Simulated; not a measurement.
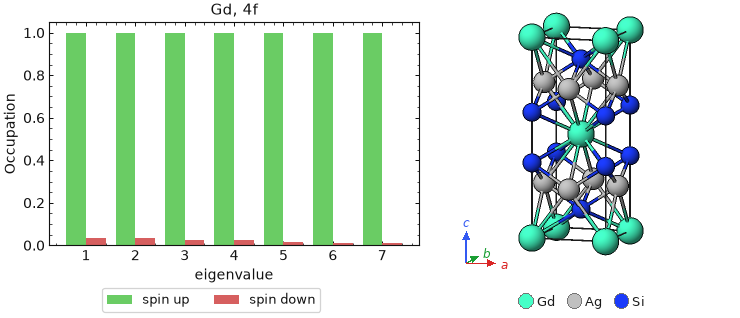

Eigenvalues of the local occupation matrix of the f shell (Löwdin-orthogonalised atomic projectors). The structure is drawn too.

Calculation on GdSi2Ag2, space group I4/mmm (No. 139), 5 atoms in the cell.

Level of theory: DFT PBEsol, scalar-relativistic, plane waves, PAW, spin-polarised, 6×6×6 k mesh, 420 eV cutoff.

Q: What configuration do these occupations show?

A: Counting eigenvalues over 0.6 as filled, Gd has 7 filled f states (f⁷), 7 up and 0 down; the eigenvalues sum to 7.1. The small eigenvalues come from mixing with neighbours' orbitals.

The run may have settled in a state above the lowest, so this need not be the ground state. The atoms aren't at rest in this cell (largest force 2.5 eV/Å), so the relaxed material can differ. The k mesh is coarse for this system. Spin-orbit coupling is left out, which matters for Gd. Open shells can settle in several states, and this one need not be the lowest.

Time and hardware: the PBEsol single point behind this (5 atoms in its input) took 5.2 s (wall time) on 8 threads of Arm Neoverse V1, with a peak memory of 0.68 GiB. The host was shared, so the time is rough. The program was a development build.
